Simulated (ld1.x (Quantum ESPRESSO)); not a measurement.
# Pseudopotential generation for indium: PAW, PBE

Aim: build the potential from the settings below, then test how well it stands in for the atom: other configurations, scattering, ghost states and the plane-wave cutoff that it needs.

The numbers are computed with ld1.x (Quantum ESPRESSO) 7.5 (PBE, scalar-relativistic, spin-unpolarised reference atom).

### 1 The design

The settings as typed:

```json
{
  "element": "indium (In, Z = 49)",
  "type": "PAW",
  "frozen core": "[Ar] 3d10",
  "valence charge": "21",
  "reference configuration": "4s2 4p6 4d10 5s2 5p1",
  "partial waves": "4s (bound): rcut 1.40, rcutus 1.75 bohr; 5s (bound): rcut 1.40, rcutus 1.75 bohr; 4p (bound): rcut 1.35, rcutus 1.85 bohr; 5p (bound): rcut 1.35, rcutus 1.85 bohr; 4d (bound): rcut 1.55, rcutus 2.00 bohr; 4d channel at -0.6 Ry: rcut 1.55, rcutus 2.00 bohr",
  "local potential": "all-electron potential smoothed inside 1.85 bohr (lloc = -1)",
  "core correction": "Bessel-smoothed model core inside 1.80 bohr",
  "augmentation charge": "BESSEL, radius 1.40 bohr"
}
```

An earlier all-electron run gives the scale for the radii.

All-electron outer shells of the reference configuration (PBE, scalar-relativistic, ld1.x):

| shell | level (eV) | outermost node (bohr) | outermost maximum (bohr) |
| --- | --- | --- | --- |
| 3p | -649.14 | 0.14 | 0.31 |
| 3d | -432.71 | – | 0.26 |
| 4s | -119.66 | 0.41 | 0.77 |
| 4p | -78.13 | 0.42 | 0.82 |
| 4d | -18.62 | 0.40 | 0.94 |
| 5s | -8.21 | 1.02 | 2.16 |
| 5p | -2.52 | 1.14 | 2.85 |

### 2 The generation run

The input, In.in:

```
 &input
   title='In', zed=49., rel=1, dft='PBE', iswitch=3,
   config='[Kr] 4d10 5s2 5p1',
   nld=3, rlderiv=2.20, eminld=-11.0, emaxld=5.0, deld=0.04
 /
 &inputp
   pseudotype=3, lpaw=.true., tm=.true., lloc=-1, rcloc=1.85,
   nlcc=.true., new_core_ps=.true., rcore=1.80,
   which_augfun='BESSEL', rmatch_augfun=1.40,
   file_pseudopw='In.UPF', file_wfcaegen='ae.wfc', file_wfcncgen='nc.wfc', file_beta='beta', file_chi='chi', file_wfcusgen='us.wfc'
 /
6
4S  1  0   2.00   0.00  1.40  1.75  0.0
5S  2  0   2.00   0.00  1.40  1.75  0.0
4P  2  1   6.00   0.00  1.35  1.85  0.0
5P  3  1   1.00   0.00  1.35  1.85  0.0
4D  3  2  10.00   0.00  1.55  2.00  0.0
4D  3  2   0.00  -0.60  1.55  2.00  0.0
 &test
   configts(1)='4s2 4p6 4d10 5s2 5p1'
 /
```

Launch:

```bash
$ ld1.x < In.in > In.out
```

Output in In.out (without the banner and most projector matrices):

```text
     Program LD1 v.7.5
     --------------------------- All-electron run ----------------------------

     In
     scalar relativistic calculation

     atomic number is 49.00
     dft =PBE   lsd =0 sic =0 latt =0  beta=0.20 tr2=1.0E-14
     Exchange-correlation= PBE
                           (   1   4   3   4   0   0   0)
     mesh =1241 r(mesh) = 100.30140 a.u. xmin = -7.00 dx = 0.01250
     1 Ry =  13.60569312 eV, c = 137.03599908

     n l     nl                  e(Ry)          e(Ha)          e(eV)
     1 0     1S 1( 2.00)     -2039.9100     -1019.9550    -27754.3892
     2 0     2S 1( 2.00)      -305.4337      -152.7169     -4155.6374
     2 1     2P 1( 6.00)      -274.1375      -137.0687     -3729.8300
     3 0     3S 1( 2.00)       -57.9587       -28.9793      -788.5681
     3 1     3P 1( 6.00)       -47.7106       -23.8553      -649.1352
     4 0     4S 1( 2.00)        -8.7948        -4.3974      -119.6592
     4 1     4P 1( 6.00)        -5.7424        -2.8712       -78.1300
     3 2     3D 1(10.00)       -31.8038       -15.9019      -432.7123
     4 2     4D 1(10.00)        -1.3688        -0.6844       -18.6233
     5 0     5S 1( 2.00)        -0.6035        -0.3017        -8.2110
     5 1     5P 1( 1.00)        -0.1851        -0.0926        -2.5185

     final scf error:  6.5E-15 reached in  26 iterations

     Etot =  -11763.278081 Ry,   -5881.639040 Ha, -160047.551690 eV

     Ekin =   12261.098761 Ry,    6130.549381 Ha,  166820.747093 eV
     Encl =  -28443.021702 Ry,  -14221.510851 Ha, -386987.024767 eV
     Eh   =    4737.642377 Ry,    2368.821188 Ha,   64458.908302 eV
     Exc  =    -318.997517 Ry,    -159.498758 Ha,   -4340.182318 eV

     normalization and overlap integrals

     s(1S/1S) =  1.000000  <r> =   0.0297  <r2> =    0.0012  r(max) =   0.0192
     s(2S/2S) =  1.000000  <r> =   0.1285  <r2> =    0.0195  r(max) =   0.1090
     s(2P/2P) =  1.000000  <r> =   0.1122  <r2> =    0.0154  r(max) =   0.0870
     s(3S/3S) =  1.000000  <r> =   0.3486  <r2> =    0.1390  r(max) =   0.3153
     s(3P/3P) =  1.000000  <r> =   0.3471  <r2> =    0.1399  r(max) =   0.3075
     s(4S/4S) =  1.000000  <r> =   0.8480  <r2> =    0.8143  r(max) =   0.7658
     s(4P/4P) =  1.000000  <r> =   0.9218  <r2> =    0.9725  r(max) =   0.8152
     s(3D/3D) =  1.000000  <r> =   0.3243  <r2> =    0.1250  r(max) =   0.2581
     s(4D/4D) =  1.000000  <r> =   1.1828  <r2> =    1.6828  r(max) =   0.9354
     s(5S/5S) =  1.000000  <r> =   2.6097  <r2> =    7.8334  r(max) =   2.1612
     s(5P/5P) =  1.000000  <r> =   3.7447  <r2> =   16.6771  r(max) =   2.8453

     ------------------------ End of All-electron run ------------------------

     --------------------- Generating PAW atomic setup --------------------

      Generating local potential from pseudized AE potential:
      Matching radius rcloc =   1.8500

      Local pseudo, rcloc= 1.837 Estimated cut-off energy=     7.42 Ry

      Computing core charge for nlcc:

       r > 1.81 : true rho core
      Core charge pseudized with two Bessel functions
      Integrated core pseudo-charge :   0.00
      Wfc-us  4S rcutus= 1.747  Estimated cut-off energy=    19.18 Ry
      Wfc-us  5S rcutus= 1.747  Estimated cut-off energy=    39.09 Ry
      Wfc-us  4P rcutus= 1.837  Estimated cut-off energy=    26.37 Ry
      Wfc-us  5P rcutus= 1.837  Estimated cut-off energy=    20.06 Ry
      Wfc-us  4D rcutus= 1.980  Estimated cut-off energy=    30.63 Ry
      Wfc-us  4D rcutus= 1.980  Estimated cut-off energy=    47.59 Ry

     Required augmentation: BESSEL   radius:    1.400000
     Suggested rho cutoff for augmentation:  49.73 Ry

     Estimated PAW energy = -658.185332 Ryd

     The PAW screened D coefficients
    -3.76244     2.59134     0.00000     0.00000     0.00000     0.00000
     2.59134     1.56978     0.00000     0.00000     0.00000     0.00000
     0.00000     0.00000    -4.77312    -0.55031     0.00000     0.00000
     0.00000     0.00000    -0.55031     0.08332     0.00000     0.00000
     0.00000     0.00000     0.00000     0.00000    -1.77248    -0.99232
     0.00000     0.00000     0.00000     0.00000    -0.99232    -0.74552

     The PAW descreened D coefficients (US)
     0.98159     0.09189     0.00000     0.00000     0.00000     0.00000
     0.09189    -1.20367     0.00000     0.00000     0.00000     0.00000
     0.00000     0.00000     2.65832     1.17279     0.00000     0.00000
     0.00000     0.00000     1.17279     0.23681     0.00000     0.00000
     0.00000     0.00000     0.00000     0.00000     5.24986     2.13622
     0.00000     0.00000     0.00000     0.00000     2.13622     0.45065

     ------------------- End of pseudopotential generation -------------------

     [... the all-electron block is printed once more ...]


     Computing logarithmic derivative in   2.20218
     Computing logarithmic derivative in   2.20218
     Computing the partial wave expansion
     R is outside the sphere for l=    0 j= 0.00
     R is outside the sphere for l=    0 j= 0.00
     R is outside the sphere for l=    1 j= 0.00
     R is outside the sphere for l=    1 j= 0.00
     R is outside the sphere for l=    2 j= 0.00
     R is outside the sphere for l=    2 j= 0.00

     ---------------------- Testing the pseudopotential ----------------------

     In
     scalar relativistic calculation

     atomic number is 49.00   valence charge is 21.00
     dft = SLA  PW   PBX  PBC   lsd =0 sic =0 latt =0  beta=0.20 tr2=1.0E-14
     mesh =1241 r(mesh) = 100.30140 xmin = -7.00 dx = 0.01250

     n l     nl             e AE (Ry)        e PS (Ry)    De AE-PS (Ry)
     1 0     4S   1( 2.00)       -8.79479       -8.79462       -0.00017
     2 1     4P   1( 6.00)       -5.74245       -5.74230       -0.00014
     3 2     4D   1(10.00)       -1.36879       -1.36868       -0.00011
     2 0     5S   1( 2.00)       -0.60349       -0.60345       -0.00005
     3 1     5P   1( 1.00)       -0.18511       -0.18511       -0.00000

     eps = 1.2E-15  iter =  9

     Etot =  -11763.278081 Ry,   -5881.639040 Ha, -160047.551690 eV
     Etotps =  -658.185332 Ry,    -329.092666 Ha,   -8955.067652 eV

     Ekin =     500.022355 Ry,     250.011177 Ha,    6803.150715 eV
     Encl =   -1163.514180 Ry,    -581.757090 Ha,  -15830.416872 eV
     Ehrt =     324.304287 Ry,     162.152144 Ha,    4412.384612 eV
     Ecxc =    -318.997795 Ry,    -159.498898 Ha,   -4340.186107 eV
     (Ecc =      -0.000091 Ry,      -0.000045 Ha,      -0.001233 eV)

     ---------------------- End of pseudopotential test ----------------------
```

Wall time 1.2 s (1 thread of Neoverse-V2, shared host). This counts the later configuration tests of the new file too.

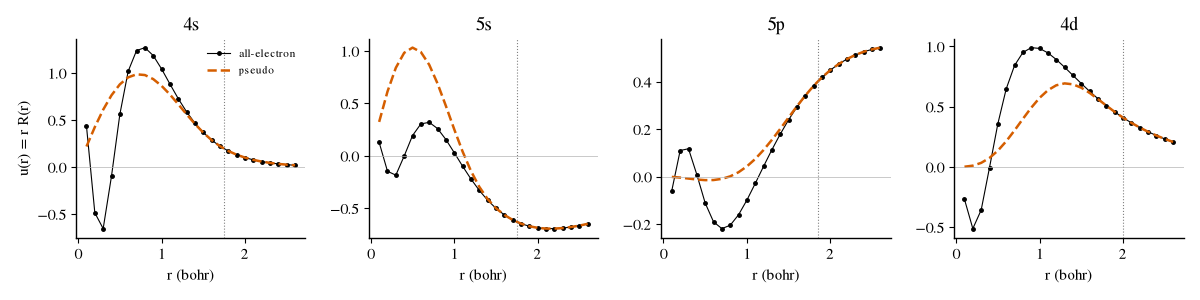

Bound waves of the atom and their pseudo partners (4s, 5s, 5p, 4d), with the matching radii dotted. The curves join 26 sampled radii, too few to resolve the innermost nodes.

### 3 Configuration tests

The input, In.test.in:

```
 &input
   title='In', zed=49., rel=1, dft='PBE', iswitch=2,
   config='[Kr] 4d10 5s2 5p1'
 /
 &test
   file_pseudo='In.UPF', nconf=8,
   configts(1)='4s2 4p6 4d10 5s2 5p1',
   configts(2)='4s2 4p6 4d10 5s2 5p0',
   configts(3)='4s2 4p6 4d10 5s1 5p0',
   configts(4)='4s2 4p6 4d10 5s0 5p0',
   configts(5)='4s2 4p5 4d10 5s2 5p1',
   configts(6)='4s2 4p6 4d10 5s1 5p1',
   configts(7)='4s2 4p6 4d10 5s0 5p3',
   configts(8)='4s2 4p6 4d10 5s2 5p1.3'
 /
```

Launch:

```bash
$ ld1.x < In.test.in > In.test.out
```

In.test.out, the pseudopotential blocks (excerpt; [...] marks lines left out):

```text
     ---------------------- Testing the pseudopotential ----------------------

     In
     scalar relativistic calculation

     atomic number is 49.00   valence charge is 21.00
     dft =SLA  PW   PBX  PBC   lsd =0 sic =0 latt =0  beta=0.20 tr2=1.0E-14
     mesh =1241 r(mesh) = 100.30140 xmin = -7.00 dx = 0.01250

     n l     nl             e AE (Ry)        e PS (Ry)    De AE-PS (Ry)
     1 0     4S   1( 2.00)       -8.79479       -8.79462       -0.00017
     2 1     4P   1( 6.00)       -5.74245       -5.74230       -0.00014
     3 2     4D   1(10.00)       -1.36879       -1.36868       -0.00011
     2 0     5S   1( 2.00)       -0.60349       -0.60345       -0.00005
     3 1     5P   1( 1.00)       -0.18511       -0.18511       -0.00000

     eps = 1.2E-15  iter =  9

     Etot =  -11763.278081 Ry,   -5881.639040 Ha, -160047.551690 eV
     Etotps =  -658.185333 Ry,    -329.092666 Ha,   -8955.067652 eV

     Ekin =     500.022355 Ry,     250.011177 Ha,    6803.150715 eV
     Encl =   -1163.514180 Ry,    -581.757090 Ha,  -15830.416872 eV
     Ehrt =     324.304287 Ry,     162.152144 Ha,    4412.384612 eV
     Ecxc =    -318.997795 Ry,    -159.498898 Ha,   -4340.186107 eV
     (Ecc =      -0.000091 Ry,      -0.000045 Ha,      -0.001233 eV)

     ---------------------- End of pseudopotential test ----------------------

     ---------------------- Testing the pseudopotential ----------------------

     In
     [...]
     n l     nl             e AE (Ry)        e PS (Ry)    De AE-PS (Ry)
     1 0     4S   1( 2.00)       -9.34337       -9.33939       -0.00398
     2 1     4P   1( 6.00)       -6.29136       -6.28839       -0.00297
     3 2     4D   1(10.00)       -1.91631       -1.91370       -0.00262
     2 0     5S   1( 2.00)       -1.09694       -1.09438       -0.00256
     3 1     5P   1( 0.00)       -0.61969       -0.62003        0.00034

     eps = 6.5E-15  iter = 11

     Etot =  -11762.883901 Ry,   -5881.441951 Ha, -160042.188603 eV
     Etotps =  -657.790882 Ry,    -328.895441 Ha,   -8949.700886 eV
     dEtot_ae =       0.394180 Ry
     dEtot_ps =       0.394450 Ry,   Delta E=      -0.000270 Ry

     [...]
     ---------------------- End of pseudopotential test ----------------------
```

6 tests gave no usable energy difference (4s2 4p6 4d10 5s1 5p0; 4s2 4p6 4d10 5s0 5p0; 4s2 4p5 4d10 5s2 5p1; 4s2 4p6 4d10 5s1 5p1; others); the test run stopped with "negative rho".

Excitation and ionisation energies from 4s2 4p6 4d10 5s2 5p1, with the error of the potential.

| valence configuration | charge | ΔE all-electron (eV) | error AE − PS (meV) |
| --- | --- | --- | --- |
| 4s2 4p6 4d10 5s2 5p0 | +1 | 5.363 | -3.7 |

### 4 Scattering by logarithmic derivatives

Taken from the files of the generation run. The phase is arctan(r·u′/u) with u = r·R, unwrapped, with energies in Ry. A pole is an energy at which the radial function vanishes at the test radius. The pseudo phase is shifted by a multiple of π to meet the all-electron one at the reference energy. Levels narrower than the energy grid can be missing from the poles. Left out: s, where the overlap operator is not positive , so their phases aren't trusted. The last column is the largest difference on the grid between −1 and +1 Ry.

| channel | radius (bohr) | reference (Ry) | poles AE | poles PS | window around the reference with phases within 0.05 rad (Ry) | largest difference near zero (rad) |
| --- | --- | --- | --- | --- | --- | --- |
| p | 2.20 | -0.19 | -5.68, 4.47 | -5.68, 4.86 | the whole range | 0.011 |
| d | 2.20 | -1.37 | -1.06 | -1.06 | below 2.8 | 0.001 |

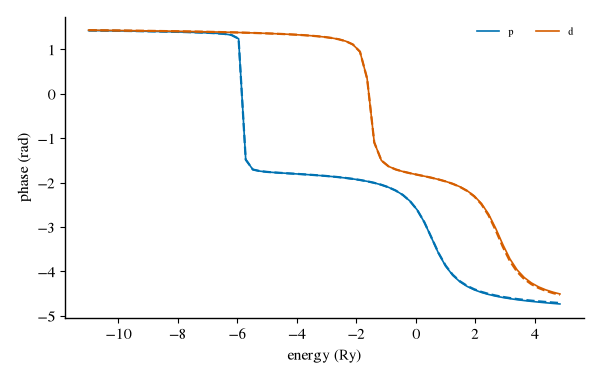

Phases by channel: all-electron solid, pseudo dashed.

### 5 Plane-wave convergence, by spherical Bessel functions

This step uses the generator's waves and projectors in a separate script. Basis: spherical Bessel functions vanishing at 20 bohr, q² up to the cutoff; potential fixed at the reference.

No cutoffs are read. The overlap operator is not positive in s (lowest eigenvalue -7.650), so the test is not defined there. The ghost test is not conclusive.

### 6 Results

```
                                                quantity                                                  value
                                                 cutoffs                                         not determined
                                            bound ghosts                                         not determined
                            largest test error (AE − PS)  -3.7 meV, for 4s2 4p6 4d10 5s2 5p0 (6 tests unsolved)
largest phase difference near zero energy, channels read                                              0.011 rad
         lowest eigenvalue of the overlap (Bessel basis)                                             -7.650 (s)
```

What this shows: The overlap operator is not positive definite in s, so a plane-wave run would break down once the basis is large enough. The worst unpolarised test, 4s2 4p6 4d10 5s2 5p0, is off by 3.7 meV on 5.4 eV; by total energies transferability rates as very good where solved. The test run broke off, so later configurations gave nothing; the verdict rests on few tests. No cutoffs are read. Ghosts could not be judged. Near zero energy the phases of the channels with partial waves that could be evaluated agree within 0.011 rad.
